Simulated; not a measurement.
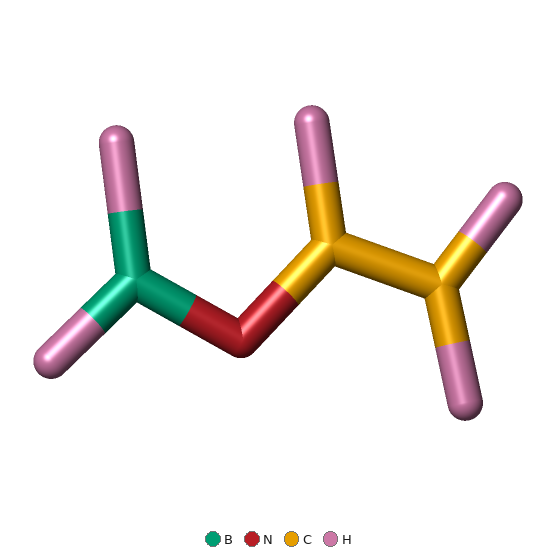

The structure as it stands in the input.

The calculation was set up as follows.

```yaml
crystal:
  periodic: [false, false, false]
  atoms:
    - {symbol: B, position_ang: [-0.767929, 1.279994, 0.082525]}
    - {symbol: N, position_ang: [-0.718006, 0.217569, -0.419601]}
    - {symbol: C, position_ang: [0.307335, -0.309777, 0.069073]}
    - {symbol: C, position_ang: [0.508883, -1.348121, -0.307756]}
    - {symbol: H, position_ang: [-1.672234, 1.790598, -0.325425]}
    - {symbol: H, position_ang: [0.092631, 1.769861, 0.965771]}
    - {symbol: H, position_ang: [1.065512, 0.148967, 0.859880]}
    - {symbol: H, position_ang: [-0.184978, -1.856238, -1.076244]}
    - {symbol: H, position_ang: [1.368786, -1.692853, 0.151777]}
basis:
  gaussian: {orbitals: def2-SVPD}
total_charge: -1
hamiltonian: {xc: pbe, dispersion: d4}
relax: {f_tol: 0.03, max_steps: 250}
```

It was started with:

```sh
dft run in.yaml --threads 2 --pin off --events-out ev --progress --plain --max-ram 4352MiB
```

What the program printed (its end):

```
992 factors; their error is unknown
mean field -4313.35258930 eV, -158.5127839614 hartree, gradient 2.5e-5 eV, S^2 0.000000; 1 other end points of the search recorded, 0 dependent functions left out
the calculation of the forces begins
reference -4313.35264076 eV, -158.5127858526 hartree; 15, 15 occupied and 105, 105 virtual orbitals, 992 factors
Total energy: -4313.51627284 eV, -158.5187992204 hartree
Atom 0 at    -0.927828     1.611808     0.132618 Å, force     0.000381     0.007250     0.004388 eV/Å
Atom 1 at    -0.720636     0.333383    -0.362255 Å, force     0.009062    -0.016400    -0.002044 eV/Å
Atom 2 at     0.349479    -0.400716     0.054514 Å, force    -0.007015     0.012393     0.002893 eV/Å
Atom 3 at     0.677095    -1.669449    -0.346619 Å, force    -0.002104    -0.005310    -0.004726 eV/Å
Atom 4 at    -1.892062     2.299804    -0.229729 Å, force     0.000481    -0.000243     0.000317 eV/Å
Atom 5 at    -0.153538     2.134679     0.968427 Å, force     0.000015     0.000412    -0.000066 eV/Å
Atom 6 at     1.045299     0.070715     0.806383 Å, force    -0.001922     0.002928    -0.001135 eV/Å
Atom 7 at     0.052636    -2.206623    -1.078640 Å, force     0.001050    -0.000569    -0.000208 eV/Å
Atom 8 at     1.569555    -2.173601     0.055302 Å, force     0.000051    -0.000460     0.000583 eV/Å
Dipole moment:     0.398892    -0.472784     0.054482 e Å
```

Run time: the calculation behind this (9 atoms in its input) needed 18 s on 2 threads of Intel Xeon Platinum 8259CL. The host was shared, and the program was a development build.
